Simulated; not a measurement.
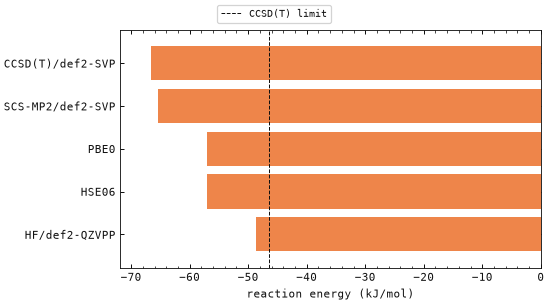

Electronic reaction energy of GaBH₃OCl (O[B](Cl)[GaH2]) + CH₇NO₂Si (CO[SiH](N)O) → CH₇GaO₂Si (CO[SiH](O)[GaH2]) + BNH₃OCl (NB(O)Cl) (SMILES in brackets) at several levels (functionals in def2-TZVPP unless a basis is named), isolated molecules at PBE0-D4 triple-zeta geometries, minima by their frequencies, no zero-point or thermal terms. The line is frozen-core CCSD(T) at the basis limit (MP2 extrapolated from triple and quadruple zeta, plus CCSD(T) less MP2 in a smaller set). The distance of CCSD(T)/def2-SVP and SCS-MP2/def2-SVP to the limit includes basis error.

Which level comes closest to the line (CCSD(T) limit), and which misses most?

Closest HF/def2-QZVPP (−48.7 kJ/mol), against −46.4 kJ/mol; farthest CCSD(T)/def2-SVP (−66.6 kJ/mol).

Give the values.

| level | kJ/mol | less CCSD(T) limit |
| --- | --- | --- |
| CCSD(T)/def2-SVP | −66.6 | −20.2 |
| SCS-MP2/def2-SVP | −65.4 | −19.1 |
| PBE0 | −57.0 | −10.6 |
| HSE06 | −57.0 | −10.6 |
| HF/def2-QZVPP | −48.7 | −2.4 |
| CCSD(T) limit | −46.4 | 0.0 |

Note: no scalar relativity up to krypton; outer-core shells are correlated without core-valence functions, which makes the correlated values less sure; one conformer of each flexible molecule.
